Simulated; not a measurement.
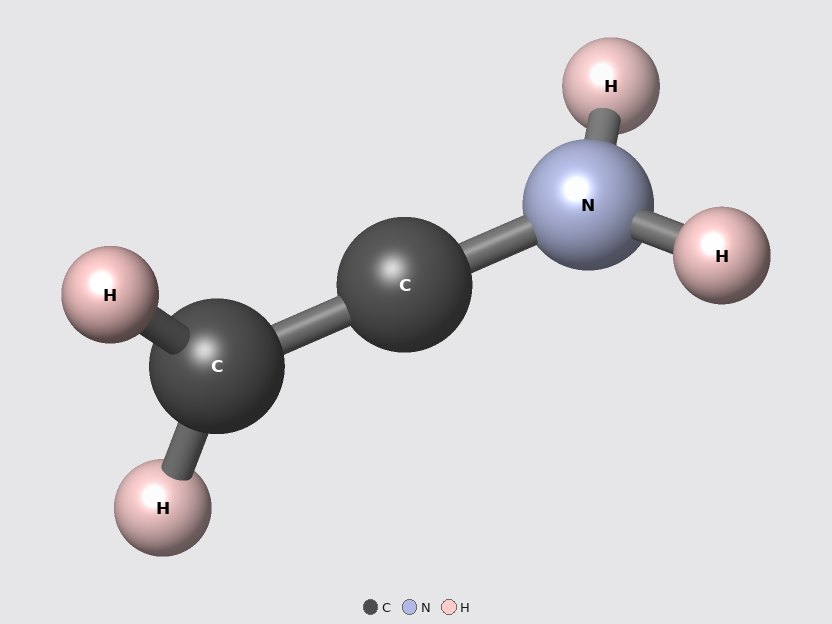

State: charge +1, singlet. Computed geometry: PBE0-D4/def2-TZVP optimisation. No frequency run is at hand to confirm it as a minimum. Level of theory: RKS PBE0-D4/def2-TZVPP.

What is the HOMO energy (Kohn–Sham orbital)?

−15.04 eV.

What is the dispersion correction?

−4.9 kJ/mol.

Give the LUMO energy (Kohn–Sham orbital) at this level.

−7.47 eV.

Time and hardware: the PBE0-D4/def2-TZVPP run behind this (7 atoms in its input) took 1.4 s of wall time on 2 threads of Arm Neoverse V1. The host was shared with other jobs. The program was a development build.
